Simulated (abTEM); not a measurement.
# Rocking curve of the 010 reflection of Si

Si in the hexagonal space group P6₃/mmc, with a = 3.857 Å and c = 6.369 Å. A beam of 200 keV electrons is tilted in steps through the Bragg condition of 010 (1.0 on the axis, a tilt of 3.75 mrad), in a multislice simulation (abTEM) with the atoms at rest. It is also turned 46 mrad off the zone axis [100], so that at the Bragg condition 69 % or more of the intensity stays in the row of reflections through the direct beam and 010.

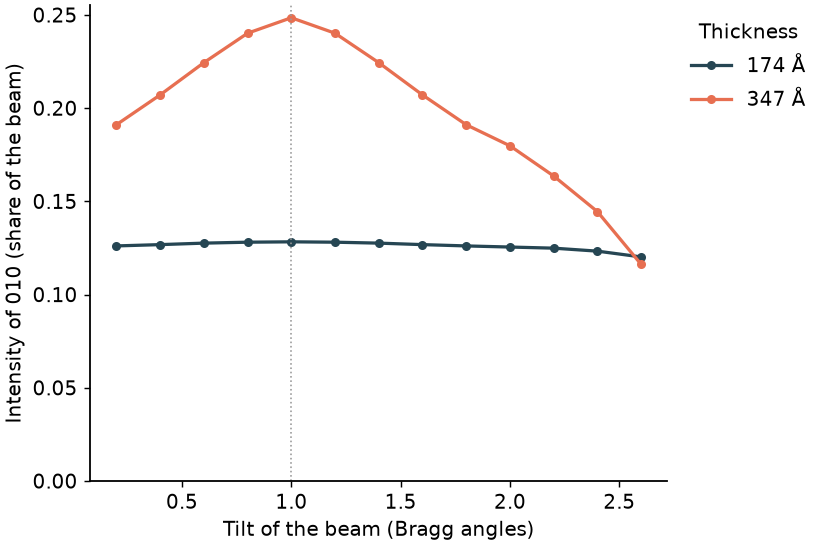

Behind 174 Å the curve is nearly flat, at about 13 %. Behind 347 Å the highest value shown is 25 %, at the Bragg condition. The potential includes the change by bonding. With free atoms alone the curve for 347 Å would differ by up to 8 % of its highest value; such differences let electron diffraction measure bonding. This is not the usual form of Si, which has the space group Fd3̄m.

Measured cost: 39 s on 1 thread of Arm Neoverse V2, shared host (abTEM, rocking curves, Si).
